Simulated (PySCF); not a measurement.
Consider C$_{2}$H$_{6}$GeS$_{2}$ (SMILES C[C](=S)[GeH2][SH]).

Input

```
{"job": {"kind": "uv", "xc": "CAM-B3LYP", "basis": "def2-SVPD", "nstates": 8, "ntriplets": 3}, "charge": 0, "multiplicity": 1}
C     -1.524776    -0.711904    -0.012080
C     -0.617274     0.329190    -0.543988
S     -0.846461     1.056215    -1.974030
Ge     0.990728     0.829877     0.513815
S      2.451148    -0.827740     0.510602
H     -0.958778    -1.630867     0.163096
H     -1.914493    -0.392014     0.957319
H     -2.350448    -0.915023    -0.691462
H      1.583861     2.070421    -0.104045
H      0.659140     1.068388     1.968180
H      2.532779    -0.873874    -0.813371
```

Launched as:

```sh
OMP_NUM_THREADS=1 python probes_run.py task.json out
```

Geometry: GFN2-xTB.

Theory: PySCF, CAM-B3LYP/def2-SVPD, SCF density, gas phase.

What can the converged electron density and electron localisation function tell about the bonding?

Answer. C–C (1.48 Å): ρ at the midpoint is about 1.8 e/Å³; the ELF peaks at about 0.95 between the atoms, as expected for a covalent bond.
C–S (1.62 Å): ρ at the midpoint is about 1.7 e/Å³; the ELF peaks at about 0.90 between the atoms (a covalent bond).
C–Ge (1.99 Å): ρ is about 0.86 e/Å³ halfway; the ELF peaks at about 0.95 in the valence shell of C, 0.7 Å from its nucleus, and is about 0.75 at the midpoint.
C–H (1.09 Å): ρ is about 2 e/Å³ halfway; the ELF climbs to about 1 towards the hydrogen, as it does in any bond to H (an ordinary covalent bond to hydrogen).

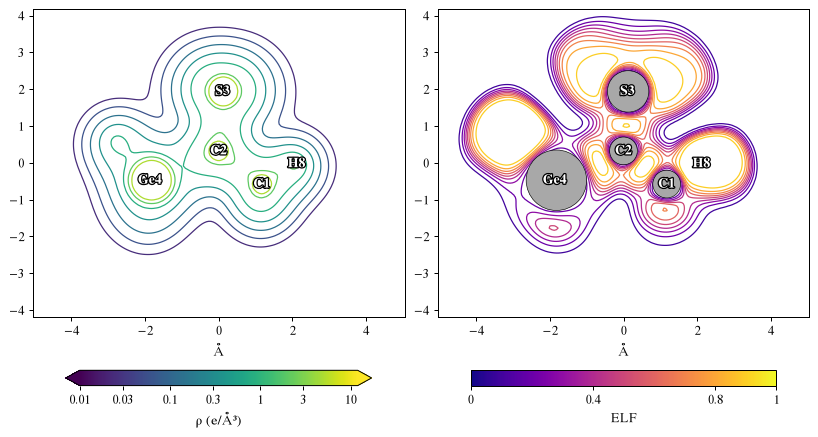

Computed electron density and electron localisation function on the plane of atoms S3, C2 and Ge4, in this order. Grey discs cover the atomic cores in the ELF map. 

The TDDFT CAM-B3LYP/def2-SVPD run behind this (11 atoms in its input) took 30 s (wall time) on one thread of Arm Neoverse V2, with a peak memory of 0.76 GiB. The host was shared with other jobs.
